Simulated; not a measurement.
# MgS/SrO: band offsets and transmission through a thin layer, part 3 of 5

Aim: the band alignment of MgS/SrO and what a thin layer of the second crystal passes. The lead is MgS rock salt(001) and the layer set into it SrO rock salt(001), on a common net of side 3.688 Å (-0.3 % and +0.3 % against typed lattice constants near PBE's). Layer spacings come from each crystal relaxed along the normal on that net, and the joins take the mean spacing. The first steps treat the bulk crystals alone. r2SCAN has lattice constants of its own, so the true strain differs.

r2SCAN DFT, plane waves, PAW files (the session's first sound run).

So far. Step 5 (The bulk crystal and its band edges, strain -0.0027 …): The searched edges give 3.44 eV, as on the mesh. Step 6 (T(E) of the stack, stack MgS 7 / SrO 1, barrier …): At the listed wavevectors the lead's channels close after -0.24 eV and open again at +3.27 eV (grid energies). At +3.47 eV, 0.2 eV over the upper of these grid energies, the mean transmission is 0.98, and at -0.44 eV it is 0.84. In the worse lead the potential repeats within 2.6 meV, which the program lets pass.

### Step 7. T(E) of the stack, stack MgS 7 / SrO 2, barrier thickness 5.15 Å

Level of this step: r2SCAN DFT, plane waves, PAW files; ballistic transmission by layer matching, the first crystal as both leads.

System of this step: MgS (7) / SrO (2). The cell holds 18 atoms: 7 S, 7 Mg, 2 O and 2 Sr. Cell: a = 3.688 Å, b = 3.688 Å, c = 23.457 Å, α = 85.5°, β = 85.5°, γ = 90.0°. Regions: 0: MgS, 14 atoms (7 S and 7 Mg); 1: SrO, 4 atoms (2 O and 2 Sr). The structure's axis is c.

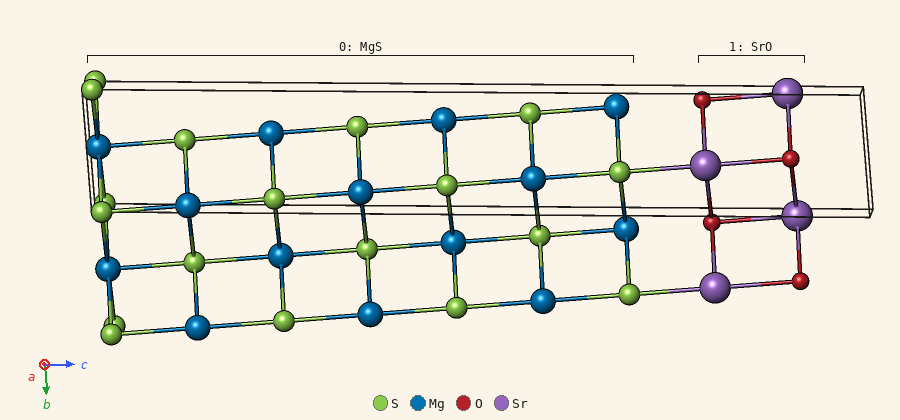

The cell of this step (sulfur green, magnesium blue, oxygen red, strontium purple). 1×2×1 cells are drawn. Some periodic images of atoms are drawn too.

A thicker layer on the same net, with the same lead.

input.yaml reads:

```yaml
crystal:
  lattice:
    - [3.688, 0.0, 0.0]
    - [0.0, 3.688, 0.0]
    - [1.844, 1.844, 23.3112052962]
  atoms:
    - { symbol: S, position: [0.0, 0.0, 0.0] }
    - { symbol: Mg, position: [0.5, 0.5, 0.0] }
    - { symbol: S, position: [0.444292917, 0.444292917, 0.1114141659] }
    - { symbol: Mg, position: [-0.055707083, -0.055707083, 0.1114141659] }
    - { symbol: S, position: [-0.1114141659, -0.1114141659, 0.2228283319] }
    - { symbol: Mg, position: [0.3885858341, 0.3885858341, 0.2228283319] }
    - { symbol: S, position: [0.3328787511, 0.3328787511, 0.3342424978] }
    - { symbol: Mg, position: [-0.1671212489, -0.1671212489, 0.3342424978] }
    - { symbol: S, position: [-0.2228283319, -0.2228283319, 0.4456566638] }
    - { symbol: Mg, position: [0.2771716681, 0.2771716681, 0.4456566638] }
    - { symbol: S, position: [0.2214645851, 0.2214645851, 0.5570708297] }
    - { symbol: Mg, position: [-0.2785354149, -0.2785354149, 0.5570708297] }
    - { symbol: S, position: [-0.3342424978, -0.3342424978, 0.6684849957] }
    - { symbol: Mg, position: [0.1657575022, 0.1657575022, 0.6684849957] }
    - { symbol: O, position: [0.1103913559, 0.1103913559, 0.7792172882] }
    - { symbol: Sr, position: [-0.3896086441, -0.3896086441, 0.7792172882] }
    - { symbol: O, position: [-0.4446338537, -0.4446338537, 0.8892677074] }
    - { symbol: Sr, position: [0.0553661463, 0.0553661463, 0.8892677074] }
kpoints:
  mp_grid: { grid: [8, 8, 1] }
scf:
  occupations: { method: fixed }
  max_iter: 120
hamiltonian:
  xc: r2scan
output:
  eigenvalues: true
  transmission:
    leads: [[6, 8]]
    kpoints: [[0.0, 0.0]]
    e_range: [-1.5, 5.4]
    de: 0.09
  write_potential: true
  write_density: true
  volumetric_format: npy
  elf: true
```

Launch:

```bash
> dft run input.yaml --threads 4 --pin off --max-ram 10240MiB --backend cpu --events-out ev --progress --plain --runs-dir out
```

Numbers of over 12 decimals in the logs are rounded to 6 here.

The program printed:

```text
Warning: crystal.symmetry: narrowed to the stabiliser of the k-point mesh — unitary ops 16 → 4; excluded 12 operations that carry a point of the 8×8×1 mesh (shift [0, 0, 0]) off the mesh (the run samples exactly the mesh kpoints.mp_grid names, as under crystal.symmetry.detect: false, and its converged state has the mesh's symmetry, not the crystal's; ε∞, the Born charges and the force constants of a linear response (`dielectric:` by the response, `phonons.method: dfpt`) are averaged over those of the crystal's operations that the state keeps within a tolerance, where `mesh_tensors`, `unaveraged_element` or `gamma_mean_max_change_ev_ang2` stands beside them; [rest of the remark cut]
[...]
Crystal: 18 atoms, lattice volume = 317.064 Å³
Basis set: ecut = 500 eV, 8057 PW (Γ), exchange–correlation on 108×108×720 points (64 copies of the dense FFT grid, shifted against one another)
Bands: 90, of which v1, the nominal top of the filled ones, is band 72 counted from 1 (71 counted from 0)
Symmetry: 4 space group operations
k-points: 21 of 64
[...]
SCF iter   1: F=—  HF=-28101.659796 eV  |F-HF|=—  |Δ(HF+E_count)|=         —  Δρ=7.13e-3  dr2=1.39e-1  dr2_τ=1.56e-1  ethr=1.77e-3  ⟨swp⟩=5.0  Hψ=6536  notcnv=0  defer=293
[...]
SCF iter   8: F=-28102.135727 eV  HF=-28102.135727 eV  |F-HF|=4.51e-10  |Δ(HF+E_count)|=   4.34e-8  Δρ=1.43e-6  dr2=8.59e-9  dr2_τ=1.42e-9  ethr=6.94e-11  ⟨swp⟩=16.8  Hψ=10562  notcnv=0
SCF 1 converged in 8 iterations: F = -28102.135727 eV  dr2 = 8.59e-9
[...]
transmission: 4 of 38 steps passed
transmission: 12 of 38 steps passed
[...]
transmission: 38 of 38 steps passed
SCF converged after 8 iterations
Free energy (F): -28102.135727 eV
[...]
Internal energy: -28102.135727 eV  (E = F + TS)
E sigma→0 (E₀):  -28102.135727 eV
Fermi energy:    6.510442 eV
[...]
--- Band table (eV; the first three rows and the last of 21) ---
  k-point 0: bands = [... 68 lower, 6.4288, 6.4288, 6.5104, 6.5104, 9.9704, 10.3172, 10.6423, 10.6667, ... 14 higher]
  k-point 1: bands = [... 68 lower, 6.2469, 6.2940, 6.3287, 6.3709, 10.3757, 10.6836, 11.0888, 11.1151, ... 14 higher]
  k-point 2: bands = [... 68 lower, 5.9982, 6.0356, 6.1841, 6.2040, 11.0168, 11.2636, 11.6366, 11.9397, ... 14 higher]
  k-point 20: bands = [... 68 lower, 6.1106, 6.1108, 6.3252, 6.3257, 9.8983, 10.1537, 10.2482, 10.8470, ... 14 higher]
--- Transmission ---
  basis      : 145 plane waves across, 38 finite elements along
  points     : 1, as listed
[...]
channels       : 0.000000e0 a spin
[...]
slowest decay  : 0.2713 /Å at (0.0000, 0.0000)
  junction   : crystal 0 to crystal 0, 8.39 to 29.11 Å
    transmission   : 0.000000e0 a spin
[...]
```

Run time: 25 s. Hardware: 4 threads of Arm Neoverse V2, shared host; peak memory 1.8 GiB.

Numbers from this step:

| Property | Result |
| --- | --- |
| free energy | -28102.1357 eV |
| Fermi energy | 6.510 eV |
| gap on the k-mesh | 3.388 eV |
| potential step in the lower lead | 2.4 meV |

One spin. The transmission, mean over the listed wavevectors by energy, zero at the highest filled level on the SCF mesh:

```csv
energy (eV),"transmission, mean over the listed wavevectors"
-1.5000,0.364
-1.2300,0.205
-1.0500,0.938
-0.9600,0.838
-0.7800,0.794
-0.5100,0.779
-0.2400,0.598
0.0300,0
0.2100,0
0.4800,0
0.7500,0
1.0200,0
1.2900,0
1.4700,0
1.7400,0
2.0100,0
2.2800,0
2.4600,0
2.7300,0
3.0000,0
3.2700,0
3.5400,0.0281
3.7200,0.0505
3.9900,0.0305
4.2600,0.354
4.4400,0.675
4.5300,0.487
4.7100,0.385
4.8000,1.29
4.9800,1.22
5.2500,1.17
```

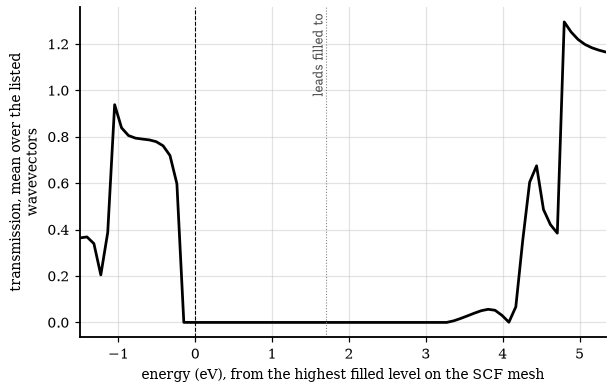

Transmission, mean over the listed wavevectors against energy.

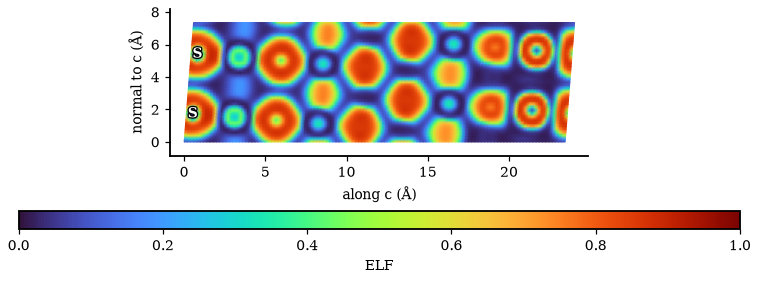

ELF in the ca plane at fractional y = 0.000, with atoms of S within 0.2 Å of it. It is the smooth field of the valence electrons, not physical close to the nuclei. The map starts off the cell's origin, so that atoms lie inside it.

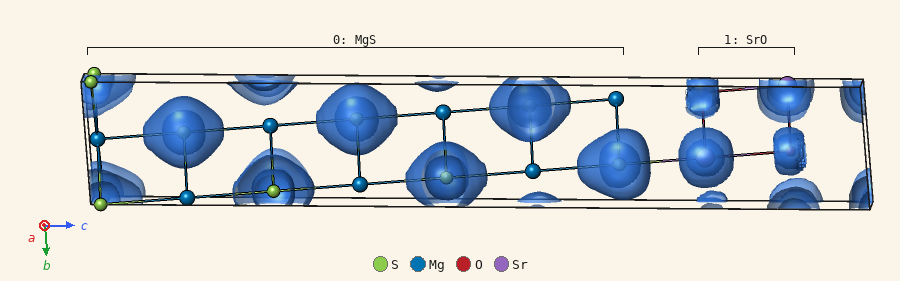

Surface of ELF = 0.82.

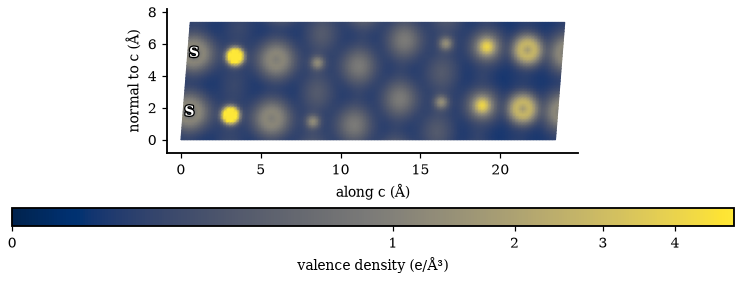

Valence density in the ca plane at fractional y = 0.000, with atoms of S within 0.2 Å of it. It is the smooth field of the valence electrons, not physical close to the nuclei. The map starts off the cell's origin, so that atoms lie inside it. The colour scale is stretched toward low values.

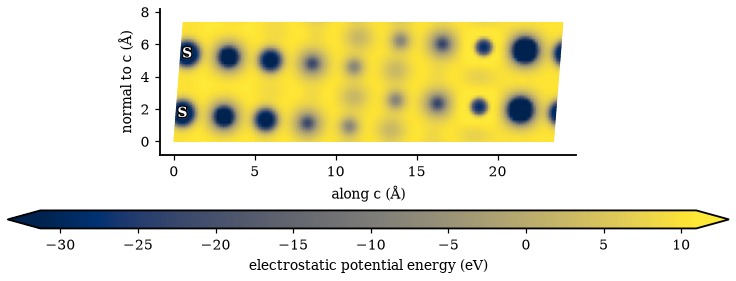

Electrostatic potential energy in the ca plane at fractional y = 0.000, with atoms of S within 0.2 Å of it. With pseudopotentials it is smooth inside the atoms' cores, unlike the true potential. The map starts off the cell's origin, so that atoms lie inside it.

At the listed wavevectors the lead's channels close after -0.15 eV and open again at +3.36 eV (grid energies). At +3.56 eV, 0.2 eV over the upper of these grid energies, the mean transmission is 0.031, and at -0.35 eV it is 0.73. In the worse lead the potential repeats within 2.4 meV, which the program lets pass.

### Step 8. Transmission through the layer, stack MgS 7 / SrO 3, barrier thickness 7.71 Å

System of this step: MgS (7) / SrO (3). The cell holds 20 atoms: 7 S, 7 Mg, 3 O and 3 Sr. Cell: a = 3.688 Å, b = 3.688 Å, c = 25.877 Å, α = 90.0°, β = 90.0°, γ = 90.0°. Regions: 0: MgS, 14 atoms (7 S and 7 Mg); 1: SrO, 6 atoms (3 O and 3 Sr). The structure's axis is c.

A thicker layer on the same net, with the same lead.

input.yaml reads:

```yaml
crystal:
  lattice:
    - [3.688, 0.0, 0.0]
    - [0.0, 3.688, 0.0]
    - [0.0, 0.0, 25.8766132108]
  atoms:
    - { symbol: S, position: [0.0, 0.0, 0.0] }
    - { symbol: Mg, position: [0.5, 0.5, 0.0] }
    - { symbol: S, position: [0.5, 0.5, 0.1003685635] }
    - { symbol: Mg, position: [0.0, 0.0, 0.1003685635] }
    - { symbol: S, position: [0.0, 0.0, 0.2007371269] }
    - { symbol: Mg, position: [0.5, 0.5, 0.2007371269] }
    - { symbol: S, position: [0.5, 0.5, 0.3011056904] }
    - { symbol: Mg, position: [0.0, 0.0, 0.3011056904] }
    - { symbol: S, position: [0.0, 0.0, 0.4014742539] }
    - { symbol: Mg, position: [0.5, 0.5, 0.4014742539] }
    - { symbol: S, position: [0.5, 0.5, 0.5018428173] }
    - { symbol: Mg, position: [0.0, 0.0, 0.5018428173] }
    - { symbol: S, position: [0.0, 0.0, 0.6022113808] }
    - { symbol: Mg, position: [0.5, 0.5, 0.6022113808] }
    - { symbol: O, position: [0.5, 0.5, 0.7019656718] }
    - { symbol: Sr, position: [0.0, 0.0, 0.7019656718] }
    - { symbol: O, position: [0.0, 0.0, 0.8011056904] }
    - { symbol: Sr, position: [0.5, 0.5, 0.8011056904] }
    - { symbol: O, position: [0.5, 0.5, 0.900245709] }
    - { symbol: Sr, position: [0.0, 0.0, 0.900245709] }
kpoints:
  mp_grid: { grid: [8, 8, 1] }
scf:
  occupations: { method: fixed }
  max_iter: 120
hamiltonian:
  xc: r2scan
output:
  eigenvalues: true
  transmission:
    leads: [[6, 8]]
    kpoints: [[0.0, 0.0]]
    e_range: [-1.5, 5.4]
    de: 0.09
  write_potential: true
  write_density: true
  volumetric_format: npy
```

The program printed:

```text
[...]
Crystal: 20 atoms, lattice volume = 351.957 Å³
Basis set: ecut = 500 eV, 8983 PW (Γ), exchange–correlation on 108×108×768 points (64 copies of the dense FFT grid, shifted against one another)
Bands: 100, of which v1, the nominal top of the filled ones, is band 80 counted from 1 (79 counted from 0)
Symmetry: 16 space group operations
[...]
k-points: 15 of 64
[...]
k-point 14: bands = [... 76 lower, 6.2400, 6.2400, 6.4210, 6.4210, 9.9673, 10.2334, 10.3642, 10.8003, ... 16 higher]
--- Transmission ---
  basis      : 145 plane waves across, 41 finite elements along
  points     : 1, as listed
[...]
channels       : 0.000000e0 a spin
[...]
slowest decay  : 0.2711 /Å at (0.0000, 0.0000)
  junction   : crystal 0 to crystal 0, 8.39 to 31.67 Å
    transmission   : 0.000000e0 a spin
[...]
[key lines of the parts left out:]
SCF converged after 8 iterations
Free energy (F): -32229.184025 eV
Fermi energy:    6.584800 eV
```

Run time: 22 s. Hardware: 4 threads; peak memory 1.9 GiB; 87 s of CPU time.

One spin. The transmission, mean over the listed wavevectors by energy, zero at the highest filled level on the SCF mesh:

```csv
energy (eV),"transmission, mean over the listed wavevectors"
-1.5000,0.0826
-1.2300,0.697
-0.9600,1.000
-0.7800,0.873
-0.5100,0.769
-0.2400,0.513
0.0300,0
0.2100,0
0.4800,0
0.7500,0
1.0200,0
1.2900,0
1.4700,0
1.7400,0
2.0100,0
2.2800,0
2.4600,0
2.7300,0
3.0000,0
3.2700,0
3.5400,0.00388
3.7200,0.0141
3.9900,0.120
4.2600,0.608
4.3500,0.660
4.5300,0.338
4.7100,0.283
4.9800,0.959
5.2500,1.41
```

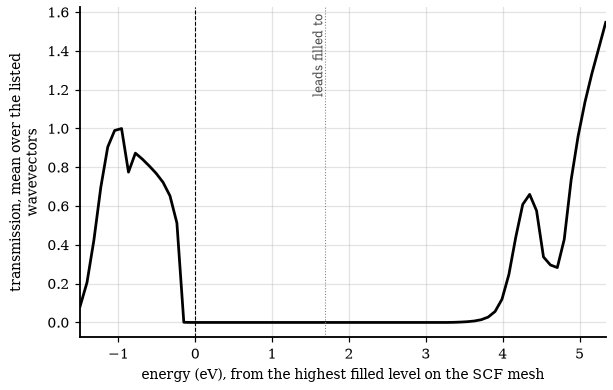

Transmission, mean over the listed wavevectors against energy.

At the listed wavevectors the lead's channels close after -0.15 eV and open again at +3.36 eV (grid energies). At +3.56 eV, 0.2 eV over the upper of these grid energies, the mean transmission is 0.0047, and at -0.35 eV it is 0.67. In the worse lead the potential repeats within 2.5 meV, which the program lets pass.

### Step 9. Transmission through the layer, stack MgS 7 / SrO 5, barrier thickness 12.84 Å

System of this step: MgS (7) / SrO (5). The cell holds 24 atoms: 7 S, 7 Mg, 5 O and 5 Sr. Its edges and angles: a = 3.688 Å, b = 3.688 Å, c = 31.007 Å, α = 90.0°, β = 90.0°, γ = 90.0°. Regions: 0: MgS, 14 atoms (7 S and 7 Mg); 1: SrO, 10 atoms (5 O and 5 Sr). The structure's axis is c.

A thicker layer on the same net, with the same lead.

input.yaml reads:

```yaml
crystal:
  lattice:
    - [3.688, 0.0, 0.0]
    - [0.0, 3.688, 0.0]
    - [0.0, 0.0, 31.0074290402]
  atoms:
    - { symbol: S, position: [0.0, 0.0, 0.0] }
    - { symbol: Mg, position: [0.5, 0.5, 0.0] }
    - { symbol: S, position: [0.5, 0.5, 0.0837605237] }
    - { symbol: Mg, position: [0.0, 0.0, 0.0837605237] }
    - { symbol: S, position: [0.0, 0.0, 0.1675210474] }
    - { symbol: Mg, position: [0.5, 0.5, 0.1675210474] }
    - { symbol: S, position: [0.5, 0.5, 0.2512815711] }
    - { symbol: Mg, position: [0.0, 0.0, 0.2512815711] }
    - { symbol: S, position: [0.0, 0.0, 0.3350420948] }
    - { symbol: Mg, position: [0.5, 0.5, 0.3350420948] }
    - { symbol: S, position: [0.5, 0.5, 0.4188026185] }
    - { symbol: Mg, position: [0.0, 0.0, 0.4188026185] }
    - { symbol: S, position: [0.0, 0.0, 0.5025631422] }
    - { symbol: Mg, position: [0.5, 0.5, 0.5025631422] }
    - { symbol: O, position: [0.5, 0.5, 0.5858110375] }
    - { symbol: Sr, position: [0.0, 0.0, 0.5858110375] }
    - { symbol: O, position: [0.0, 0.0, 0.6685463043] }
    - { symbol: Sr, position: [0.5, 0.5, 0.6685463043] }
    - { symbol: O, position: [0.5, 0.5, 0.7512815711] }
    - { symbol: Sr, position: [0.0, 0.0, 0.7512815711] }
    - { symbol: O, position: [0.0, 0.0, 0.8340168379] }
    - { symbol: Sr, position: [0.5, 0.5, 0.8340168379] }
    - { symbol: O, position: [0.5, 0.5, 0.9167521047] }
    - { symbol: Sr, position: [0.0, 0.0, 0.9167521047] }
kpoints:
  mp_grid: { grid: [8, 8, 1] }
scf:
  occupations: { method: fixed }
  max_iter: 120
hamiltonian:
  xc: r2scan
output:
  eigenvalues: true
  dos: { projected: true, e_range: [-5, 7], de: 0.05 }
  transmission:
    leads: [[6, 8]]
    kpoints: [[0.0, 0.0]]
    e_range: [-1.5, 5.4]
    de: 0.09
  write_potential: true
  write_density: true
  volumetric_format: npy
checkpoint:
  write: b5.run
  compress: false
  write_wavefunctions: false
```

The program printed:

```text
[...]
Crystal: 24 atoms, lattice volume = 421.743 Å³
Basis set: ecut = 500 eV, 10721 PW (Γ), exchange–correlation on 108×108×960 points (64 copies of the dense FFT grid, shifted against one another)
Bands: 120, of which v1, the nominal top of the filled ones, is band 96 counted from 1 (95 counted from 0)
Symmetry: 16 space group operations
[...]
k-points: 15 of 64
[...]
k-point 14: bands = [... 92 lower, 6.4543, 6.4755, 6.5575, 6.5575, 10.1080, 10.3637, 10.4623, 10.7610, ... 20 higher]
--- Transmission ---
  basis      : 145 plane waves across, 51 finite elements along
  points     : 1, as listed
[...]
channels       : 0.000000e0 a spin
[...]
slowest decay  : 0.2727 /Å at (0.0000, 0.0000)
  junction   : crystal 0 to crystal 0, 8.39 to 36.80 Å
    transmission   : 0.000000e0 a spin
[...]
[key lines of the parts left out:]
SCF converged after 8 iterations
Free energy (F): -40483.285419 eV
Fermi energy:    6.700081 eV
```

Elapsed: 33 s, on 4 threads; peak memory 2.5 GiB; 2.1 min of CPU time.

One spin. Table of transmission, mean over the listed wavevectors by energy, zero at the highest filled level on the SCF mesh:

```csv
energy (eV),"transmission, mean over the listed wavevectors"
-1.500,0.0127
-1.140,0.995
-0.960,0.767
-0.510,0.998
0.030,0
0.480,0
1.020,0
1.470,0
2.010,0
2.460,0
3.000,0
3.540,3.8e-5
3.990,0.00640
4.530,0.151
4.980,1.64
5.070,1.70
```

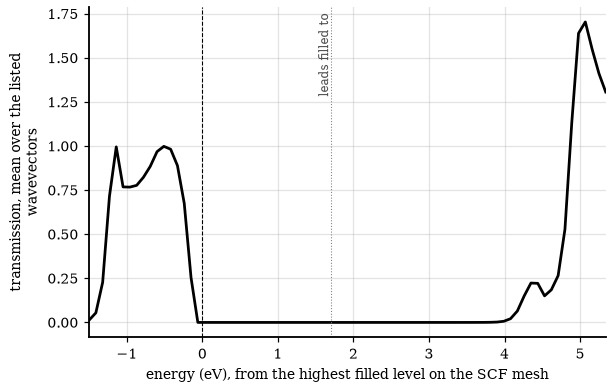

Transmission, mean over the listed wavevectors, plotted against energy.

At the listed wavevectors the lead's channels close after -0.15 eV and open again at +3.36 eV (grid energies). At +3.56 eV, 0.2 eV over the upper of these grid energies, the mean transmission is 5.0e-5, and at -0.35 eV it is 0.91. In the worse lead the potential repeats within 2.5 meV, which the program lets pass.

### Step 10. The series together

Times are for 4 threads of Arm Neoverse V2, shared host. Results by setting:

```csv
no.,barrier thickness (Å),potential step in the lower lead (meV),time,memory (GiB)
1,2.58,2.6,16 s,1.4
2,5.15,2.4,25 s,1.8
3,7.71,2.5,22 s,1.9
4,12.84,2.5,33 s,2.5
```

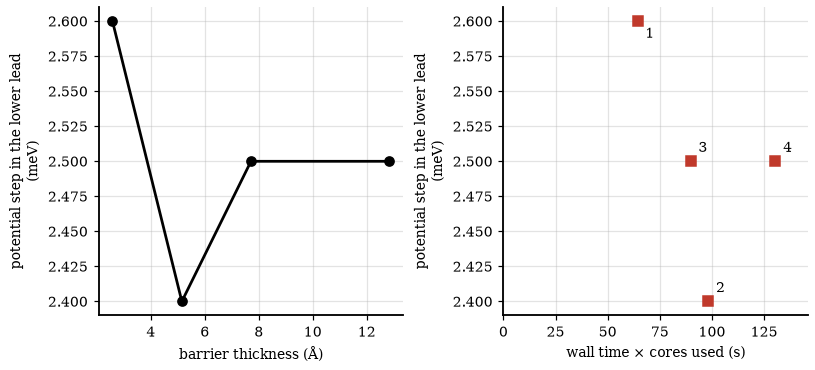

The series as plots; the last panel sets the first result against cost, with the runs numbered as in the table.

The runs together. Table of transmission, mean over the listed wavevectors by energy, zero at the highest filled level on the SCF mesh:

```csv
energy (eV),2.58,5.15,7.71,12.84
-1.500,0.566,0.364,0.0826,0.0127
-0.960,0.877,0.838,1.000,0.767
-0.780,0.889,0.794,0.873,0.823
-0.510,0.865,0.779,0.769,0.998
0.030,0,0,0,0
0.480,0,0,0,0
1.020,0,0,0,0
1.470,0,0,0,0
2.010,0,0,0,0
2.460,0,0,0,0
3.000,0,0,0,0
3.540,1.000,0.0281,0.00388,3.8e-5
3.990,0.716,0.0305,0.120,0.00640
4.350,0.519,0.604,0.660,0.223
4.530,1.06,0.487,0.338,0.151
4.800,1.56,1.29,0.428,0.528
4.980,1.81,1.22,0.959,1.64
5.070,1.85,1.20,1.14,1.70
5.160,1.86,1.18,1.28,1.55
```

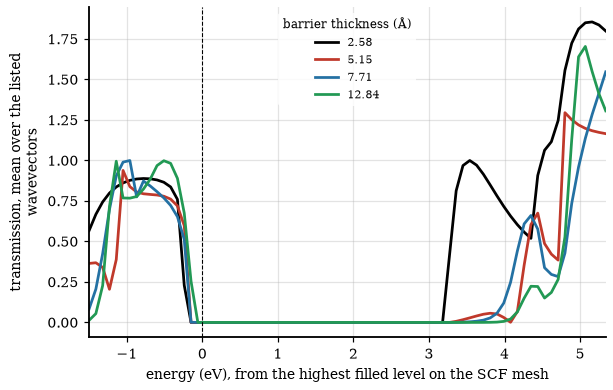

Transmission, mean over the listed wavevectors, plotted against energy.

(Part 3 of 5 ends here.)

[Logs are printed without paths, hosts, clocks, repeated set-up lines and the standing remarks that a program may print on its own settings, such as how far it seeks lower states.]

[Hosts, paths, dates, database ids (printed as entryN), source tags and the programs' standing remarks are cut or masked in the printed files.]
